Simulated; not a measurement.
# Molecular dynamics, with input and output: C$_{3}$H$_{10}$OSi (part 1 of 3)

- system: C$_{3}$H$_{10}$OSi
- method: RKS PBE0/def2-SVP

One setting was made poor on purpose. It belongs to a series of runs on one base structure; here: dynamics from the start. Figures and captions count atoms from 1; the log counts them from 0 in places.

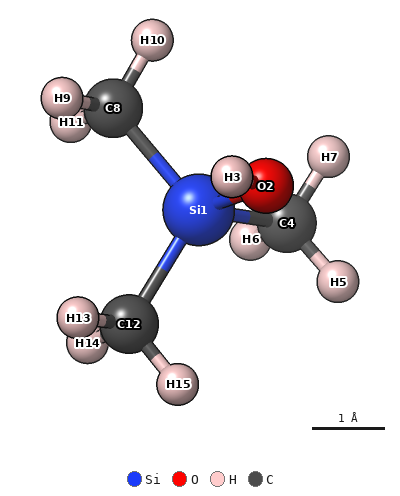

Figure 1. The input geometry (ball-and-stick view, seen at a tilt; atoms are numbered from 1 in the order of the input). Bond lengths as drawn: C–H 1.10 Å, C–Si 1.87 to 1.88 Å, H–O 0.96 Å and O–Si 1.68 Å.

**The input**
```yaml
crystal:
  periodic: [false, false, false]
  atoms:
    - { symbol: Si, position_ang: [-0.007219, -0.048241, -0.032196] }
    - { symbol: O, position_ang: [0.095178, -0.220939, 1.636531] }
    - { symbol: H, position_ang: [-0.738512, -0.287811, 2.109572] }
    - { symbol: C, position_ang: [1.766822, 0.046225, -0.612362] }
    - { symbol: H, position_ang: [2.317615, -0.865873, -0.334514] }
    - { symbol: H, position_ang: [1.825005, 0.15974, -1.706422] }
    - { symbol: H, position_ang: [2.282619, 0.903697, -0.15279] }
    - { symbol: C, position_ang: [-0.941665, 1.523831, -0.468359] }
    - { symbol: H, position_ang: [-1.982407, 1.493584, -0.106306] }
    - { symbol: H, position_ang: [-0.456068, 2.406306, -0.022604] }
    - { symbol: H, position_ang: [-0.977935, 1.673233, -1.559826] }
    - { symbol: C, position_ang: [-0.882891, -1.53068, -0.787577] }
    - { symbol: H, position_ang: [-1.924646, -1.611401, -0.436328] }
    - { symbol: H, position_ang: [-0.911602, -1.455581, -1.886883] }
    - { symbol: H, position_ang: [-0.365993, -2.467589, -0.526235] }
basis:
  gaussian: { orbitals: def2-SVP }
hamiltonian:
  xc: pbe0
md:
  timestep: 2.5
  n_steps: 40
  ensemble: nvt_nose_hoover
  temperature: 50.0
  initial_velocities: maxwell_boltzmann
  seed: 246994
  nose_hoover: { tau: 20.0, chain_length: 3 }
```

Run on 4 threads of Arm Neoverse V1, 24 GiB of memory available, shared host.

Command:
```bash
dft run input.yaml --threads 4 --pin off --max-ram 5120MiB --backend cpu --events-out ev --progress --plain --runs-dir out
```

**What the program printed**
```
Engine: dft, aarch64-unknown-linux-gnu
Functional definition: PBE0
  parameter a = 0.25
  parameter kappa = 0.804
  parameter beta = 0.06672455060314922
  exchange = (1 - a)*pbe_x(kappa = kappa, mu = beta*pi^2/3) + a*exact_x
  correlation = pbe_c(beta = beta)
1349 factors; integrals over basis functions are off by at most 4.5e-4 eV
mean field evaluation 1: about -13172.5483 eV, gradient 7.6e1 eV
mean field evaluation 2: about -13168.8240 eV, gradient 8.6e1 eV
mean field evaluation 4: about -13185.1265 eV, gradient 2.2e0 eV
mean field evaluation 8: about -13185.1485 eV, gradient 4.9e-2 eV
mean field -13185.14848279 eV, -484.5452695279 hartree, gradient 2.3e-5 eV, S^2 0.000000; 0 other end points of the search recorded, 0 dependent functions left out
the calculation of the forces begins
reference -13185.14851178 eV, -484.5452705932 hartree; 25, 25 occupied and 99, 99 virtual orbitals, 1349 factors
md step     0: t =     0.00 fs  T =    50.0 K  F+E_penalty+E_count = -13185.14848279 eV  E_kin = 0.084019 eV  conserved = -13185.06446379 eV  (24 SCF iters)
these checks for a lower state are left out or cut short: starts, cluster_reference, orbital_swaps, neighbouring_geometries, increment
1349 factors; integrals over basis functions are off by at most 4.5e-4 eV
mean field evaluation 16: about -13185.0699 eV, gradient 2.4e0 eV
mean field -13185.09980945 eV, -484.5434808156 hartree, gradient 6.5e-5 eV, S^2 0.000000; 0 other end points of the search recorded, 0 dependent functions left out
[... from here on the field's lines of each further geometry are left out, up to the last ...]
md step     1: t =     2.50 fs  T =    34.2 K  F+E_penalty+E_count = -13185.09980945 eV  E_kin = 0.057442 eV  conserved = -13185.04243868 eV  (24 SCF iters)
md step     2: t =     5.00 fs  T =    27.5 K  F+E_penalty+E_count = -13185.09842616 eV  E_kin = 0.046204 eV  conserved = -13185.05282048 eV  (24 SCF iters)
md step     3: t =     7.50 fs  T =    16.6 K  F+E_penalty+E_count = -13185.06924541 eV  E_kin = 0.027812 eV  conserved = -13185.04293208 eV  (24 SCF iters)
md step     4: t =    10.00 fs  T =    29.1 K  F+E_penalty+E_count = -13185.10603592 eV  E_kin = 0.048961 eV  conserved = -13185.06038048 eV  (24 SCF iters)
md step     5: t =    12.50 fs  T =    28.5 K  F+E_penalty+E_count = -13185.08788192 eV  E_kin = 0.047811 eV  conserved = -13185.04637280 eV  (24 SCF iters)
md step     6: t =    15.00 fs  T =    28.3 K  F+E_penalty+E_count = -13185.08160286 eV  E_kin = 0.047503 eV  conserved = -13185.04404252 eV  (24 SCF iters)
md step     7: t =    17.50 fs  T =    26.5 K  F+E_penalty+E_count = -13185.07366176 eV  E_kin = 0.044461 eV  conserved = -13185.04318507 eV  (24 SCF iters)
md step     8: t =    20.00 fs  T =    37.9 K  F+E_penalty+E_count = -13185.09664892 eV  E_kin = 0.063741 eV  conserved = -13185.05191838 eV  (24 SCF iters)
md step     9: t =    22.50 fs  T =    48.9 K  F+E_penalty+E_count = -13185.11002120 eV  E_kin = 0.082177 eV  conserved = -13185.05305752 eV  (24 SCF iters)
md step    10: t =    25.00 fs  T =    43.2 K  F+E_penalty+E_count = -13185.08279778 eV  E_kin = 0.072559 eV  conserved = -13185.04081696 eV  (24 SCF iters)
md step    11: t =    27.50 fs  T =    32.5 K  F+E_penalty+E_count = -13185.06497807 eV  E_kin = 0.054672 eV  conserved = -13185.04447093 eV  (24 SCF iters)
md step    12: t =    30.00 fs  T =    22.7 K  F+E_penalty+E_count = -13185.04348742 eV  E_kin = 0.038186 eV  conserved = -13185.04184868 eV  (24 SCF iters)
md step    13: t =    32.50 fs  T =    34.1 K  F+E_penalty+E_count = -13185.07199455 eV  E_kin = 0.057327 eV  conserved = -13185.05369915 eV  (24 SCF iters)
md step    14: t =    35.00 fs  T =    33.7 K  F+E_penalty+E_count = -13185.04923541 eV  E_kin = 0.056702 eV  conserved = -13185.03443257 eV  (24 SCF iters)
md step    15: t =    37.50 fs  T =    39.5 K  F+E_penalty+E_count = -13185.07174559 eV  E_kin = 0.066454 eV  conserved = -13185.05022832 eV  (24 SCF iters)
md step    16: t =    40.00 fs  T =    29.6 K  F+E_penalty+E_count = -13185.04007193 eV  E_kin = 0.049700 eV  conserved = -13185.03813139 eV  (25 SCF iters)
md step    17: t =    42.50 fs  T =    38.9 K  F+E_penalty+E_count = -13185.06471404 eV  E_kin = 0.065287 eV  conserved = -13185.05020869 eV  (24 SCF iters)
md step    18: t =    45.00 fs  T =    37.5 K  F+E_penalty+E_count = -13185.04628033 eV  E_kin = 0.063085 eV  conserved = -13185.03743482 eV  (24 SCF iters)
md step    19: t =    47.50 fs  T =    41.7 K  F+E_penalty+E_count = -13185.06094694 eV  E_kin = 0.070108 eV  conserved = -13185.04876777 eV  (25 SCF iters)
md step    20: t =    50.00 fs  T =    34.3 K  F+E_penalty+E_count = -13185.03719348 eV  E_kin = 0.057617 eV  conserved = -13185.04109409 eV  (24 SCF iters)
md step    21: t =    52.50 fs  T =    38.8 K  F+E_penalty+E_count = -13185.03848790 eV  E_kin = 0.065139 eV  conserved = -13185.03854181 eV  (23 SCF iters)
md step    22: t =    55.00 fs  T =    46.3 K  F+E_penalty+E_count = -13185.04005118 eV  E_kin = 0.077786 eV  conserved = -13185.03183663 eV  (24 SCF iters)
md step    23: t =    57.50 fs  T =    49.7 K  F+E_penalty+E_count = -13185.04916370 eV  E_kin = 0.083493 eV  conserved = -13185.03997206 eV  (24 SCF iters)
md step    24: t =    60.00 fs  T =    45.6 K  F+E_penalty+E_count = -13185.04638052 eV  E_kin = 0.076590 eV  conserved = -13185.04846332 eV  (24 SCF iters)
md step    25: t =    62.50 fs  T =    33.5 K  F+E_penalty+E_count = -13185.00398853 eV  E_kin = 0.056224 eV  conserved = -13185.02998705 eV  (23 SCF iters)
md step    26: t =    65.00 fs  T =    44.0 K  F+E_penalty+E_count = -13185.02484820 eV  E_kin = 0.073975 eV  conserved = -13185.03684211 eV  (24 SCF iters)
md step    27: t =    67.50 fs  T =    47.5 K  F+E_penalty+E_count = -13185.01815643 eV  E_kin = 0.079854 eV  conserved = -13185.02867288 eV  (23 SCF iters)
md step    28: t =    70.00 fs  T =    56.2 K  F+E_penalty+E_count = -13185.05262624 eV  E_kin = 0.094520 eV  conserved = -13185.05315741 eV  (23 SCF iters)
md step    29: t =    72.50 fs  T =    42.2 K  F+E_penalty+E_count = -13184.99645811 eV  E_kin = 0.070865 eV  conserved = -13185.02460216 eV  (23 SCF iters)
md step    30: t =    75.00 fs  T =    54.8 K  F+E_penalty+E_count = -13185.01522816 eV  E_kin = 0.092132 eV  conserved = -13185.02591724 eV  (24 SCF iters)
md step    31: t =    77.50 fs  T =    69.4 K  F+E_penalty+E_count = -13185.03616663 eV  E_kin = 0.116684 eV  conserved = -13185.02652171 eV  (24 SCF iters)
md step    32: t =    80.00 fs  T =    82.0 K  F+E_penalty+E_count = -13185.07745204 eV  E_kin = 0.137869 eV  conserved = -13185.04996899 eV  (24 SCF iters)
md step    33: t =    82.50 fs  T =    55.8 K  F+E_penalty+E_count = -13185.00841634 eV  E_kin = 0.093822 eV  conserved = -13185.02606642 eV  (24 SCF iters)
md step    34: t =    85.00 fs  T =    38.6 K  F+E_penalty+E_count = -13184.98118122 eV  E_kin = 0.064796 eV  conserved = -13185.02818824 eV  (24 SCF iters)
md step    35: t =    87.50 fs  T =    41.8 K  F+E_penalty+E_count = -13184.98852460 eV  E_kin = 0.070217 eV  conserved = -13185.03077391 eV  (24 SCF iters)
md step    36: t =    90.00 fs  T =    60.0 K  F+E_penalty+E_count = -13185.02489903 eV  E_kin = 0.100810 eV  conserved = -13185.03773427 eV  (24 SCF iters)
md step    37: t =    92.50 fs  T =    69.1 K  F+E_penalty+E_count = -13185.04170780 eV  E_kin = 0.116152 eV  conserved = -13185.04010684 eV  (24 SCF iters)
md step    38: t =    95.00 fs  T =    48.7 K  F+E_penalty+E_count = -13184.98077509 eV  E_kin = 0.081858 eV  conserved = -13185.01338663 eV  (23 SCF iters)
md step    39: t =    97.50 fs  T =    54.8 K  F+E_penalty+E_count = -13185.01853963 eV  E_kin = 0.092007 eV  conserved = -13185.04078814 eV  (24 SCF iters)
the calculation of the forces begins
reference -13185.00645804 eV, -484.5400502147 hartree; 25, 25 occupied and 99, 99 virtual orbitals, 1349 factors
1349 factors; integrals over basis functions are off by at most 4.6e-4 eV
mean field -13185.00642894 eV, -484.5400491451 hartree, gradient 7.0e-5 eV, S^2 0.000000; 1 other end points of the search recorded, 0 dependent functions left out
the calculation of the forces begins
reference -13185.00645804 eV, -484.5400502147 hartree; 25, 25 occupied and 99, 99 virtual orbitals, 1349 factors
md step    40: t =   100.00 fs  T =    57.5 K  F+E_penalty+E_count = -13185.00642894 eV  E_kin = 0.096588 eV  conserved = -13185.02358674 eV  (25 SCF iters)
```

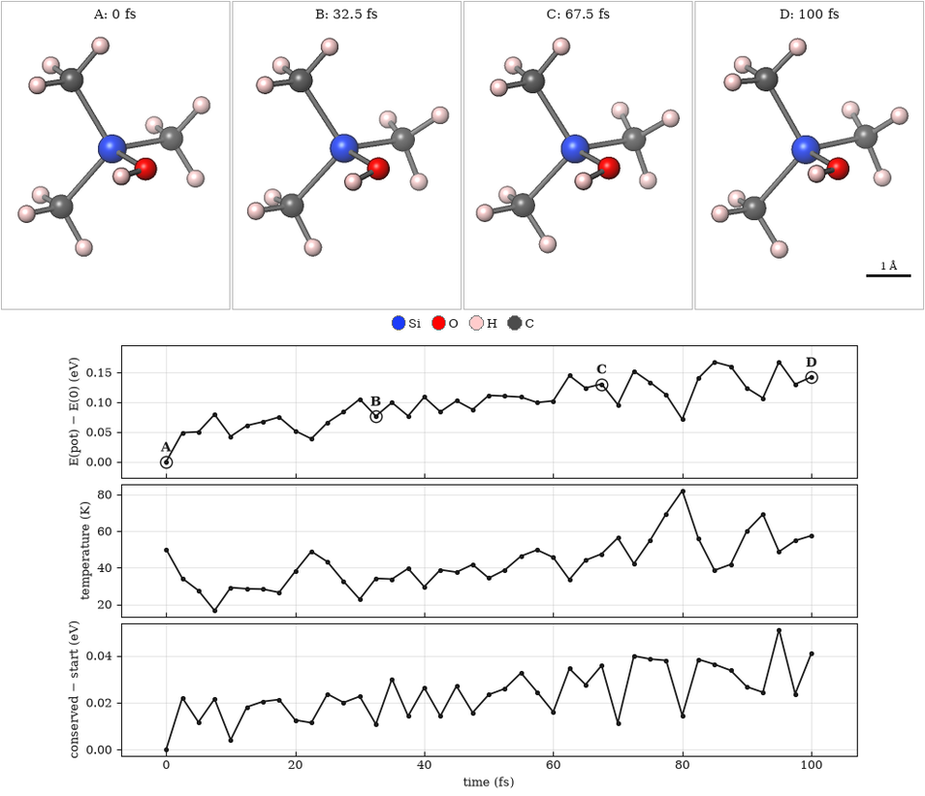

Figure 2. Frames of the molecular dynamics (ball-and-stick, seen at a tilt) above the curves, on which the letters mark them. The trajectory kept here has 41 frames over 100 fs. The temperature starts at 50 K, ranges from 17 to 82 K and averages 51 K over the second half. The potential energy ends 0.142 eV above its first value. The conserved quantity stays within 0.051 eV. After an unweighted best fit of the last frame on the first, the root-mean-square displacement is 0.16 Å, and H6 has moved furthest (0.36 Å).

```
Total energy: -13185.00645804 eV, -484.5400502147 hartree
Atom 0 at    -0.006780    -0.065724    -0.032081 Å, force    -0.246866     0.153214    -0.798691 eV/Å
Atom 1 at     0.071336    -0.210825     1.622164 Å, force     0.543197    -0.064290     0.304484 eV/Å
Atom 2 at    -0.721388    -0.210880     2.152183 Å, force    -0.324221    -0.002829     0.057422 eV/Å
Atom 3 at     1.789443     0.081022    -0.628387 Å, force    -1.229142    -0.994570     0.052673 eV/Å
Atom 4 at     2.281041    -0.902542    -0.639922 Å, force     0.059428     0.004363    -0.077408 eV/Å
Atom 5 at     1.829528     0.529630    -1.619474 Å, force     0.113630     0.149727    -0.334876 eV/Å
Atom 6 at     2.292583     0.696469     0.087360 Å, force     0.679075     0.742526     0.614675 eV/Å
Atom 7 at    -0.922537     1.543107    -0.465327 Å, force     0.188817    -0.748141    -0.308753 eV/Å
Atom 8 at    -1.946785     1.568079    -0.098607 Å, force    -0.371243     0.007200     0.470367 eV/Å
Atom 9 at    -0.356155     2.370837    -0.042415 Å, force     0.079419     0.465623     0.104716 eV/Å
Atom 10 at    -1.036905     1.687738    -1.548399 Å, force     0.297053     0.036169    -0.170184 eV/Å
Atom 11 at    -0.905025    -1.568897    -0.770130 Å, force     1.663674    -0.263062     1.048087 eV/Å
Atom 12 at    -1.929509    -1.607992    -0.433596 Å, force    -0.717812    -0.194562     0.185125 eV/Å
Atom 13 at    -0.865220    -1.544514    -1.841575 Å, force    -0.146341     0.101001    -1.079766 eV/Å
Atom 14 at    -0.346669    -2.500862    -0.466126 Å, force    -0.588668     0.607629    -0.067870 eV/Å
Dipole moment:    -0.249203     0.010197    -0.048380 e Å
```

**Trajectory as extended XYZ (Å, eV, eV/Å), 41 frames, from step=0 to step=40**
```
15
Properties=species:S:1:pos:R:3:forces:R:3 step=0 time_fs=0.0 energy=-13185.14848 temperature=50.0
Si   -0.0072   -0.0482   -0.0322   -0.0017  -0.0028   0.0001
O     0.0952   -0.2209    1.6365   -0.0005   0.0011  -0.0031
H    -0.7385   -0.2878    2.1096    0.0001   0.0002   0.0007
C     1.7668    0.0462   -0.6124   -0.0005   0.0013   0.0017
H     2.3176   -0.8659   -0.3345   -0.0005   0.0004   0.0001
H     1.8250    0.1597   -1.7064   -0.0003   0.0003  -0.0005
H     2.2826    0.9037   -0.1528    0.0006  -0.0008  -0.0002
C    -0.9417    1.5238   -0.4684    0.0024  -0.0007   0.0007
H    -1.9824    1.4936   -0.1063    0.0009   0.0001  -0.0002
H    -0.4561    2.4063   -0.0226   -0.0011   0.0010  -0.0007
H    -0.9779    1.6732   -1.5598    0.0001   0.0003   0.0008
C    -0.8829   -1.5307   -0.7876    0.0026   0.0035   0.0025
H    -1.9246   -1.6114   -0.4363    0.0010  -0.0020  -0.0011
H    -0.9116   -1.4556   -1.8869   -0.0014  -0.0013   0.0010
H    -0.3660   -2.4676   -0.5262   -0.0015  -0.0006  -0.0018
15
Properties=species:S:1:pos:R:3:forces:R:3 step=1 time_fs=2.5 energy=-13185.09981 temperature=34.2
Si   -0.0103   -0.0467   -0.0328    0.1888  -0.0249   0.0666
O     0.0965   -0.2206    1.6345   -0.4667  -0.0414   0.3583
H    -0.7380   -0.3017    2.1265    0.4974   0.0566  -0.3418
C     1.7655    0.0399   -0.6132   -0.1203   0.5868   0.2790
H     2.3286   -0.8491   -0.3563    0.2267  -0.5884   0.1924
H     1.8439    0.1740   -1.6918   -0.0556   0.0680  -0.4142
H     2.2871    0.8887   -0.1373   -0.0862  -0.0165  -0.0279
C    -0.9383    1.5241   -0.4673   -0.2122  -0.3095   0.1625
H    -1.9854    1.4607   -0.1341   -0.0285   0.0767   0.2085
H    -0.4697    2.4116   -0.0273    0.0170   0.1382   0.0526
H    -1.0025    1.6502   -1.5476    0.1520   0.1216  -0.4608
C    -0.8786   -1.5273   -0.7804   -0.6665   0.8716  -0.7463
H    -1.9296   -1.5981   -0.4504    0.0677  -0.0504   0.0225
H    -0.8982   -1.4574   -1.8889   -0.0264   0.0890   0.2431
H    -0.3790   -2.4455   -0.5538    0.5128  -0.9772   0.4055
15
Properties=species:S:1:pos:R:3:forces:R:3 step=2 time_fs=5.0 energy=-13185.09843 temperature=27.5
Si   -0.0130   -0.0453   -0.0333    0.4132  -0.0736   0.1930
O     0.0961   -0.2205    1.6338    0.7633   0.1100  -0.4133
H    -0.7077   -0.3123    2.1229   -0.7420  -0.0755   0.4054
C     1.7635    0.0364   -0.6126    0.3919  -0.0334  -0.0720
H     2.3532   -0.8675   -0.3667   -0.2657   0.0443   0.0120
H     1.8594    0.1924   -1.7020   -0.1367  -0.0040   0.0813
H     2.2865    0.8727   -0.1235   -0.0393   0.0949   0.0252
C    -0.9360    1.5229   -0.4654   -0.4340  -0.1898  -0.3963
H    -1.9902    1.4323   -0.1495    0.0772   0.1524   0.2719
H    -0.4823    2.4251   -0.0288   -0.0772  -0.0031  -0.0281
H    -1.0180    1.6345   -1.5630    0.2783   0.1118   0.0841
C    -0.8777   -1.5195   -0.7769    0.0605  -0.5585  -0.3263
H    -1.9304   -1.5877   -0.4632   -0.0198  -0.1097   0.0909
H    -0.8863   -1.4539   -1.8764   -0.0353   0.1375  -0.0877
H    -0.3613   -2.4820   -0.5572   -0.2345   0.3967   0.1599
15
Properties=species:S:1:pos:R:3:forces:R:3 step=3 time_fs=7.5 energy=-13185.06925 temperature=16.6
Si   -0.0147   -0.0440   -0.0334    0.5297  -0.0955   0.2423
O     0.0986   -0.2199    1.6316   -0.4695  -0.0438   0.4720
H    -0.7218   -0.3274    2.1437    0.5263   0.0853  -0.4285
C     1.7635    0.0328   -0.6123    0.6166  -0.2481  -0.2603
H     2.3621   -0.8834   -0.3764   -0.4899   0.3660  -0.0739
H     1.8669    0.2106   -1.7074   -0.1717  -0.0687   0.3769
H     2.2835    0.8622   -0.1080   -0.0196   0.0855   0.0214
C    -0.9359    1.5207   -0.4655   -0.5042  -0.0183  -0.6328
H    -1.9903    1.4128   -0.1487    0.1196   0.1862   0.2215
H    -0.4997    2.4386   -0.0320   -0.1089  -0.1629  -0.0829
H    -1.0169    1.6253   -1.5735    0.2692   0.0999   0.3853
C    -0.8765   -1.5145   -0.7751    0.1959  -1.0477  -0.1074
H    -1.9325   -1.5839   -0.4706   -0.0011  -0.1071   0.0917
H    -0.8764   -1.4420   -1.8690   -0.0346   0.1079  -0.2686
H    -0.3575   -2.4949   -0.5510   -0.4576   0.8613   0.0434
15
Properties=species:S:1:pos:R:3:forces:R:3 step=4 time_fs=10.0 energy=-13185.10604 temperature=29.1
Si   -0.0154   -0.0429   -0.0330    0.6167  -0.0721   0.2478
O     0.0993   -0.2195    1.6310    0.1785   0.0419   0.0770
H    -0.7043   -0.3377    2.1390   -0.1288  -0.0023  -0.0096
C     1.7667    0.0279   -0.6134    0.0944   0.4393   0.1541
H     2.3415   -0.8775   -0.3908   -0.0471  -0.2439   0.0821
H     1.8641    0.2251   -1.6901   -0.1059  -0.0018  -0.1040
H     2.2793    0.8568   -0.0909   -0.0515  -0.0537  -0.0491
C    -0.9383    1.5184   -0.4688   -0.3905  -0.1144  -0.1256
H    -1.9833    1.4042   -0.1345   -0.0141   0.1540   0.1136
H    -0.5240    2.4425   -0.0403    0.0432  -0.0575   0.0203
H    -0.9996    1.6220   -1.5609    0.1034   0.1216  -0.1427
C    -0.8742   -1.5146   -0.7738   -0.5746   0.1813  -0.6429
H    -1.9346   -1.5864   -0.4726    0.0908  -0.0372   0.0272
H    -0.8685   -1.4235   -1.8777   -0.0374  -0.0013   0.1163
H    -0.3813   -2.4560   -0.5420    0.2229  -0.3538   0.2353
15
Properties=species:S:1:pos:R:3:forces:R:3 step=5 time_fs=12.5 energy=-13185.08788 temperature=28.5
Si   -0.0148   -0.0419   -0.0320    0.6163  -0.0524   0.2095
O     0.1008   -0.2189    1.6308    0.5713   0.1035  -0.1533
H    -0.6941   -0.3485    2.1335   -0.5307  -0.0705   0.2589
C     1.7704    0.0250   -0.6137   -0.3766   0.6639   0.3860
H     2.3175   -0.8862   -0.4005    0.2196  -0.5217   0.1335
H     1.8549    0.2399   -1.6787   -0.0260   0.0348  -0.4070
H     2.2718    0.8479   -0.0764    0.0474  -0.0418  -0.0203
C    -0.9428    1.5154   -0.4728   -0.2403  -0.1504   0.2141
H    -1.9769    1.4047   -0.1131   -0.1397   0.0933  -0.0599
H    -0.5464    2.4430   -0.0476    0.2092   0.0626   0.1264
H    -0.9754    1.6259   -1.5566   -0.0911   0.0953  -0.4237
C    -0.8748   -1.5139   -0.7757   -0.7158   0.7205  -0.6813
H    -1.9314   -1.5913   -0.4731   -0.0240   0.0256   0.0122
H    -0.8626   -1.4045   -1.8796   -0.0279  -0.1376   0.1882
H    -0.3922   -2.4376   -0.5186    0.5082  -0.8253   0.2166
```

The PBE0/def2-SVP dynamics run behind this (15 atoms in its input) needed 72 s (wall time) on 4 threads of Arm Neoverse V1. The machine was shared, and the program was a development build.
